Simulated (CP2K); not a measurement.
# A workflow on VOF3 (SMILES [O]=[V]([F])([F])[F])

We compute a single-point energy (RPA@PBE/6-31G*), then the energy (RPA@PBE/6-31G*), then a single-point energy (RPA@PBE/6-31G*), then the energy (RPA@PBE/6-31G*) of VOF3. 

The calculation is run with CP2K 2026.2.

### Step 1. Starting point

VOF3 has 5 atoms, charge 0, and is taken as a singlet. SMILES: `[O]=[V]([F])([F])[F]`. The coordinates come from a PBE0-D4/def2-TZVP relaxation.

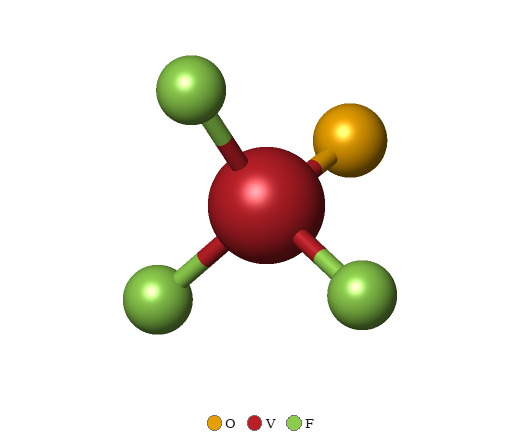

Viewed from a chosen angle; oxygen amber, vanadium red, fluorine green.

### Step 2. A single-point energy at RPA@PBE/6-31G(d) (density fitting, spherical functions, fft library FFTW3, minimax 1, quadrature points 10) (run 1)

molecule.xyz reads:

```xyz
5

O      0.574800    -0.876700     1.160600
V      0.016300    -0.024400     0.004800
F     -1.387400     0.785400     0.556800
F     -0.367300    -1.064100    -1.300000
F      1.213500     1.106100    -0.463600
```

job.inp reads:

```
&GLOBAL
   PROJECT_NAME job
   RUN_TYPE ENERGY
   PRINT_LEVEL MEDIUM
   PREFERRED_FFT_LIBRARY FFTW3
&END GLOBAL

&FORCE_EVAL
   METHOD Quickstep
   &DFT
      BASIS_SET_FILE_NAME ./6_31gs.basis
      POTENTIAL_FILE_NAME POTENTIAL
      AUTO_BASIS RI_AUX MEDIUM
      SORT_BASIS EXP
      &QS
         METHOD GAPW
         EPS_DEFAULT 1.0E-10
      &END QS
      &MGRID
         CUTOFF 280
         REL_CUTOFF 50
         NGRIDS 4
      &END MGRID
      &POISSON
         PERIODIC NONE
         POISSON_SOLVER WAVELET
      &END POISSON
      &SCF
         SCF_GUESS ATOMIC
         EPS_SCF 1.0E-06
         MAX_SCF 30
         &OT
            MINIMIZER CG
            PRECONDITIONER FULL_SINGLE_INVERSE
         &END OT
         &OUTER_SCF
            EPS_SCF 1.0E-06
            MAX_SCF 10
         &END OUTER_SCF
      &END SCF
      &XC
         &XC_FUNCTIONAL PBE
         &END XC_FUNCTIONAL
         &WF_CORRELATION
            &RI_RPA
               QUADRATURE_POINTS 10
               MINIMAX_QUADRATURE T
               &HF
                  FRACTION 1
                  &SCREENING
                     EPS_SCHWARZ 1.0E-09
                  &END SCREENING
                  &MEMORY
                     MAX_MEMORY 1050
                  &END MEMORY
               &END HF
            &END RI_RPA
            MEMORY 900
            &INTEGRALS
               ERI_METHOD OS
            &END INTEGRALS
            &LOW_SCALING
            &END LOW_SCALING
         &END WF_CORRELATION
      &END XC
      &PRINT
         &MOMENTS
            PERIODIC F
            REFERENCE COM
            MAX_MOMENT 1
         &END MOMENTS
         &MO_CUBES
            NLUMO 3
            NHOMO -1
            WRITE_CUBE F
         &END MO_CUBES
         &HIRSHFELD OFF
         &END HIRSHFELD
      &END PRINT
   &END DFT
   &SUBSYS
      &CELL
         ABC 9.6 9.6 9.6
         PERIODIC NONE
      &END CELL
      &TOPOLOGY
         COORD_FILE_NAME molecule.xyz
         COORD_FILE_FORMAT XYZ
         &CENTER_COORDINATES
         &END CENTER_COORDINATES
      &END TOPOLOGY
      &KIND O
         BASIS_SET 6-31Gs
         POTENTIAL ALL
      &END KIND
      &KIND V
         BASIS_SET 6-31Gs
         POTENTIAL ALL
      &END KIND
      &KIND F
         BASIS_SET 6-31Gs
         POTENTIAL ALL
      &END KIND
   &END SUBSYS
&END FORCE_EVAL
```

On the command line:

```
$ OMP_NUM_THREADS=1 cp2k.psmp -i job.inp -o job.out
```

Output (excerpt; [...] marks lines left out):

```text
CP2K| version string:                                       CP2K version 2026.2
[...]
 GLOBAL| Method name                                                        CP2K
[...]
 GLOBAL| Run type                                                         ENERGY
[...]
 DFT| Spin restricted Kohn-Sham (RKS) calculation                            RKS
 DFT| Multiplicity                                                             1
[...]
 DFT| Charge                                                                   0
[...]
 FUNCTIONAL| PBE:
 QS| Method:                                                                GAPW
[...]
 QS| Density cutoff [a.u.]:                                                140.0
[...]
 QS| Relative density cutoff [a.u.]:                                        25.0
[...]
                             - Atoms:                                          5
[...]
                             - Spherical basis functions:                     90
[...]
 Number of electrons:                                                         58
[...]
     1 OT CG       0.80E-01    1.5     1.01488128     -1274.8052935581 -1.27E+03
[...]
    12 OT CG       0.82E-03    1.0     0.00000085     -1318.3404448199 -2.73E-12
  *** SCF run converged in    12 steps ***
[...]
  Overlap energy of the core charge distribution:               0.00000000583006
  Self energy of the core charge distribution:               -784.54200887794730
  Core Hamiltonian energy:                                   -588.23224702956907
  Hartree energy:                                             122.32586381979270
  Exchange-correlation energy:                                -24.66504972228097
[...]
                     Mulliken Population Analysis
 #  Atom  Element  Kind  Atomic population                           Net charge
       1     O        1          8.366128                             -0.366128
       2     V        2         21.610146                              1.389854
       3     F        3          9.341252                             -0.341252
       4     F        3          9.341232                             -0.341232
       5     F        3          9.341244                             -0.341244
 # Total charge                             58.000000                 -0.000000
[...]
  Dipole moment [Debye]
    X= -0.2036752E+00 Y=  0.3107005E+00 Z= -0.4217335E+00  Total=      0.5620299
[...]
 HOMO - LUMO gap [eV] :    4.678374
[...]
 ENERGY| Total FORCE_EVAL ( QS ) energy [hartree]          -1317.551524883184356
[...]
```

Run time: 8.9 min. Hardware: 1 thread of AMD EPYC 7B13 (Zen 3), shared host; peak memory 0.82 GiB.

### Step 3. The energy at RPA@PBE/6-31G(d) (density fitting, spherical functions, fft library FFTW3, fftw plan MEASURE, minimax 1, quadrature points 10) (run 2)

molecule.xyz is that of step 2.

gas.inp reads:

```
&GLOBAL
  PROJECT gas
  RUN_TYPE ENERGY
  PRINT_LEVEL MEDIUM
  PREFERRED_FFT_LIBRARY FFTW3
  FFTW_PLAN_TYPE MEASURE
&END

&FORCE_EVAL
  METHOD QS
  &DFT
    BASIS_SET_FILE_NAME ./6_31gs.basis
    POTENTIAL_FILE_NAME POTENTIAL
    AUTO_BASIS RI_AUX MEDIUM
    SORT_BASIS EXP
    # Quickstep
    &QS
      METHOD GAPW
      EPS_DEFAULT 1.0E-10
    &END
    &MGRID
      CUTOFF 280
      REL_CUTOFF 50
      NGRIDS 4
    &END
    &POISSON
      PERIODIC NONE
      POISSON_SOLVER WAVELET
    &END
    # SCF settings
    &SCF
      SCF_GUESS ATOMIC
      EPS_SCF 1.0E-06
      MAX_SCF 30
      &OT
        MINIMIZER CG
        PRECONDITIONER FULL_SINGLE_INVERSE
      &END
      &OUTER_SCF
        EPS_SCF 1.0E-06
        MAX_SCF 10
      &END
    &END
    # exchange and correlation
    &XC
      &XC_FUNCTIONAL PBE
      &END
      &WF_CORRELATION
        &RI_RPA
          QUADRATURE_POINTS 10
          MINIMAX_QUADRATURE T
          # exact exchange
          &HF
            FRACTION 1
            &SCREENING
              EPS_SCHWARZ 1.0E-09
            &END
            &MEMORY
              MAX_MEMORY 1050
            &END
          &END
        &END
        MEMORY 900
        &INTEGRALS
          ERI_METHOD OS
        &END
        &LOW_SCALING
        &END
      &END
    &END
    &PRINT
      &MOMENTS
        PERIODIC F
        REFERENCE COM
        MAX_MOMENT 1
      &END
      &MO_CUBES
        NLUMO 3
        NHOMO -1
        WRITE_CUBE F
      &END
      &HIRSHFELD OFF
      &END
    &END
  &END
  &SUBSYS
    # box in angstrom
    &CELL
      ABC 9.6 9.6 9.6
      PERIODIC NONE
    &END
    &TOPOLOGY
      COORD_FILE_NAME molecule.xyz
      COORD_FILE_FORMAT XYZ
      &CENTER_COORDINATES
      &END
    &END
    &KIND O
      BASIS_SET 6-31Gs
      POTENTIAL ALL
    &END
    &KIND V
      BASIS_SET 6-31Gs
      POTENTIAL ALL
    &END
    &KIND F
      BASIS_SET 6-31Gs
      POTENTIAL ALL
    &END
  &END
&END
```

On the command line:

```
$ OMP_NUM_THREADS=1 cp2k.psmp gas.inp > gas.out
```

Output (excerpt; [...] marks lines left out):

```text
CP2K| version string:                                       CP2K version 2026.2
[...]
 GLOBAL| Method name                                                        CP2K
[...]
 GLOBAL| Run type                                                         ENERGY
[...]
 DFT| Spin restricted Kohn-Sham (RKS) calculation                            RKS
 DFT| Multiplicity                                                             1
[...]
 DFT| Charge                                                                   0
[...]
 FUNCTIONAL| PBE:
 QS| Method:                                                                GAPW
[...]
 QS| Density cutoff [a.u.]:                                                140.0
[...]
 QS| Relative density cutoff [a.u.]:                                        25.0
[...]
                             - Atoms:                                          5
[...]
                             - Spherical basis functions:                     90
[...]
 Number of electrons:                                                         58
[...]
     1 OT CG       0.80E-01    1.5     1.01488128     -1274.8052935581 -1.27E+03
[...]
     4 OT CG       0.55E-03    0.9     0.00000088     -1318.3404448199 -1.82E-12
  *** SCF run converged in     4 steps ***
[...]
  Overlap energy of the core charge distribution:               0.00000000583006
  Self energy of the core charge distribution:               -784.54200887794730
  Core Hamiltonian energy:                                   -588.23224979460167
  Hartree energy:                                             122.32586699912804
  Exchange-correlation energy:                                -24.66504971007990
[...]
                     Mulliken Population Analysis
 #  Atom  Element  Kind  Atomic population                           Net charge
       1     O        1          8.366129                             -0.366129
       2     V        2         21.610145                              1.389855
       3     F        3          9.341252                             -0.341252
       4     F        3          9.341231                             -0.341231
       5     F        3          9.341243                             -0.341243
 # Total charge                             58.000000                 -0.000000
[...]
 HOMO - LUMO gap [eV] :    4.678357
[...]
 ENERGY| Total FORCE_EVAL ( QS ) energy [hartree]          -1317.551525736504800
[...]
```

Wall time 7.5 min (1 thread of AMD EPYC 7B13 (Zen 3), shared host); peak memory 0.84 GiB.

Run 3 isn't shown in full; the table further down has it.

### Step 4. A single-point energy at RPA@PBE/6-31G(d) (density fitting, spherical functions, fft library FFTSG, minimax 1, quadrature points 10) (run 4)

molecule.xyz is that of step 3.

calc.inp reads:

```
&GLOBAL
  PROJECT calc
  RUN_TYPE ENERGY
  PRINT_LEVEL MEDIUM
  PREFERRED_FFT_LIBRARY FFTSG
&END GLOBAL

&FORCE_EVAL
  METHOD Quickstep
  &DFT
    BASIS_SET_FILE_NAME ./6_31gs.basis
    POTENTIAL_FILE_NAME POTENTIAL
    AUTO_BASIS RI_AUX MEDIUM
    SORT_BASIS EXP
    &QS
      METHOD GAPW
      EPS_DEFAULT 1.0E-10
    &END QS
    &MGRID
      CUTOFF 280
      REL_CUTOFF 50
      NGRIDS 4
    &END MGRID
    &POISSON
      PERIODIC NONE
      POISSON_SOLVER WAVELET
    &END POISSON
    &SCF
      SCF_GUESS ATOMIC
      EPS_SCF 1.0E-06
      MAX_SCF 30
      &OT
        MINIMIZER CG
        PRECONDITIONER FULL_SINGLE_INVERSE
      &END OT
      &OUTER_SCF
        EPS_SCF 1.0E-06
        MAX_SCF 10
      &END OUTER_SCF
    &END SCF
    &XC
      &XC_FUNCTIONAL PBE
      &END XC_FUNCTIONAL
      &WF_CORRELATION
        &RI_RPA
          QUADRATURE_POINTS 10
          MINIMAX_QUADRATURE T
          &HF
            FRACTION 1
            &SCREENING
              EPS_SCHWARZ 1.0E-09
            &END SCREENING
            &MEMORY
              MAX_MEMORY 1050
            &END MEMORY
          &END HF
        &END RI_RPA
        MEMORY 900
        &INTEGRALS
          ERI_METHOD OS
        &END INTEGRALS
        &LOW_SCALING
        &END LOW_SCALING
      &END WF_CORRELATION
    &END XC
    &PRINT
      &MOMENTS
        PERIODIC F
        REFERENCE COM
        MAX_MOMENT 1
      &END MOMENTS
      &MO_CUBES
        NLUMO 3
        NHOMO -1
        WRITE_CUBE F
      &END MO_CUBES
      &HIRSHFELD OFF
      &END HIRSHFELD
    &END PRINT
  &END DFT
  &SUBSYS
    &CELL
      ABC 9.6 9.6 9.6
      PERIODIC NONE
    &END CELL
    &TOPOLOGY
      COORD_FILE_NAME molecule.xyz
      COORD_FILE_FORMAT XYZ
      &CENTER_COORDINATES
      &END CENTER_COORDINATES
    &END TOPOLOGY
    &KIND O
      BASIS_SET 6-31Gs
      POTENTIAL ALL
    &END KIND
    &KIND V
      BASIS_SET 6-31Gs
      POTENTIAL ALL
    &END KIND
    &KIND F
      BASIS_SET 6-31Gs
      POTENTIAL ALL
    &END KIND
  &END SUBSYS
&END FORCE_EVAL
```

On the command line:

```
$ OMP_NUM_THREADS=1 cp2k.psmp -i calc.inp -o calc.out
```

Output (excerpt; [...] marks lines left out):

```text
CP2K| version string:                                       CP2K version 2026.2
[...]
 GLOBAL| Method name                                                        CP2K
[...]
 GLOBAL| Run type                                                         ENERGY
[...]
 DFT| Spin restricted Kohn-Sham (RKS) calculation                            RKS
 DFT| Multiplicity                                                             1
[...]
 DFT| Charge                                                                   0
[...]
 FUNCTIONAL| PBE:
 QS| Method:                                                                GAPW
[...]
 QS| Density cutoff [a.u.]:                                                140.0
[...]
 QS| Relative density cutoff [a.u.]:                                        25.0
[...]
                             - Atoms:                                          5
[...]
                             - Spherical basis functions:                     90
[...]
 Number of electrons:                                                         58
[...]
     1 OT CG       0.80E-01    2.0     1.01488128     -1274.8052935581 -1.27E+03
[...]
    25 OT CG       0.54E-03    1.3     0.00000097     -1318.3404448200 -2.96E-12
  *** SCF run converged in    25 steps ***
[...]
  Overlap energy of the core charge distribution:               0.00000000583006
  Self energy of the core charge distribution:               -784.54200887794730
  Core Hamiltonian energy:                                   -588.23226000116233
  Hartree energy:                                             122.32587457737191
  Exchange-correlation energy:                                -24.66504892654568
[...]
                     Mulliken Population Analysis
 #  Atom  Element  Kind  Atomic population                           Net charge
       1     O        1          8.366127                             -0.366127
       2     V        2         21.610146                              1.389854
       3     F        3          9.341252                             -0.341252
       4     F        3          9.341232                             -0.341232
       5     F        3          9.341244                             -0.341244
 # Total charge                             58.000000                 -0.000000
[...]
 HOMO - LUMO gap [eV] :    4.678376
[...]
 ENERGY| Total FORCE_EVAL ( QS ) energy [hartree]          -1317.551524615553717
[...]
```

Run time: 11 min. Hardware: 1 thread of AMD EPYC 7B13 (Zen 3), shared host; peak memory 0.82 GiB.

### Step 5. All runs side by side

```tsv
run	level	fftw plan	extended fft lengths	energy (Eh)	dipole moment (D)	HOMO energy (eV)	LUMO energy (eV)	wall time
1	RPA@PBE/6-31G* (density fitting, spherical functions, fft library FFTW3, minimax 1, quadrature points 10)	–	–	-1317.551525	0.56	-9.10	-4.42	8.9 min
2	RPA@PBE/6-31G* (density fitting, spherical functions, fft library FFTW3, fftw plan MEASURE, minimax 1, quadrature points 10)	MEASURE	–	-1317.551526	0.56	-9.10	-4.42	7.5 min
3	RPA@PBE/6-31G* (density fitting, spherical functions, extended fft lengths yes, fft library FFTW3, minimax 1, quadrature points 10)	–	yes	-1317.551527	0.56	-9.10	-4.42	9.7 min
4	RPA@PBE/6-31G* (density fitting, spherical functions, fft library FFTSG, minimax 1, quadrature points 10)	–	–	-1317.551525	0.56	-9.10	-4.42	11 min
```

### Step 6. Summary of results

| quantity | value |
| --- | --- |
| run 4, RPA@PBE/6-31G*: total energy | -1317.55152 Eh |
| run 4, RPA@PBE/6-31G*: dipole moment (of the density that the program reports) | 0.56 D |
| run 4, RPA@PBE/6-31G*: HOMO energy (PBE Kohn–Sham orbitals) | -9.10 eV |
| run 4, RPA@PBE/6-31G*: LUMO energy (PBE Kohn–Sham orbitals) | -4.42 eV |
| run 4, RPA@PBE/6-31G*: HOMO–LUMO gap (PBE Kohn–Sham orbitals) | 4.68 eV |
| run 4, RPA@PBE/6-31G*: RPA correlation energy | -1641.5 mEh |

In words: Of the runs within 0.1 mEh of the first, run 2 is fastest: 7.5 min against 8.9 min. The total energy agrees within 0.001 eV over the runs. All runs together took 37 min, the longest 11 min.
